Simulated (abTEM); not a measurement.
# Electron beams through Na₂IrCl₆ along [001]

Na₂IrCl₆ (space group Fm3̄m, No. 225), a = 9.639 Å. A parallel beam of 200 keV electrons enters along [001]; the intensities behind ever thicker crystals come from a multislice simulation (abTEM), averaged over 3 snapshots of vibrating atoms. Each diffracted beam stands for itself alone; its equivalents by symmetry are as strong.

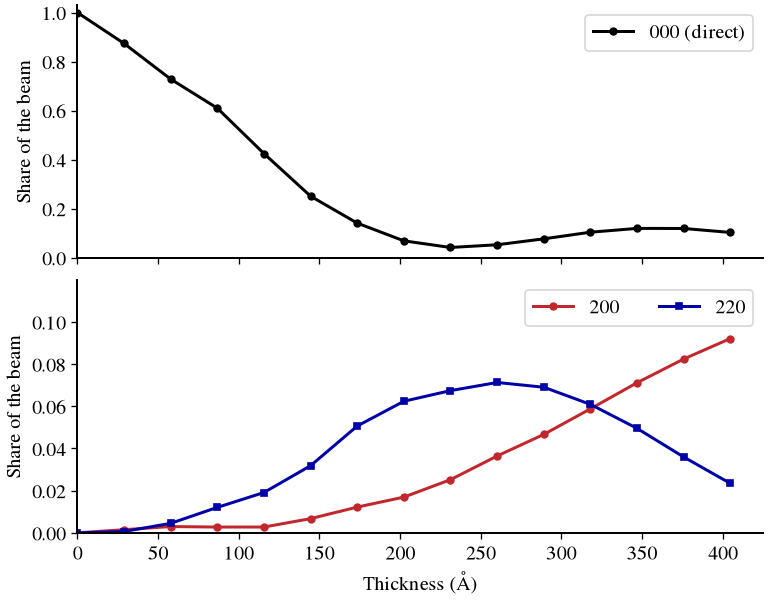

The direct beam weakens to 4 % at 231 Å and stands at 10 % at 405 Å. The strongest diffracted beam, 200, reaches 9.2 % at 405 Å. The run says nothing on whether this crystal structure is the stable one.

The run (abTEM, diffraction pattern, Na2IrCl6) took 89 s on 1 thread of Arm Neoverse V2, shared host.
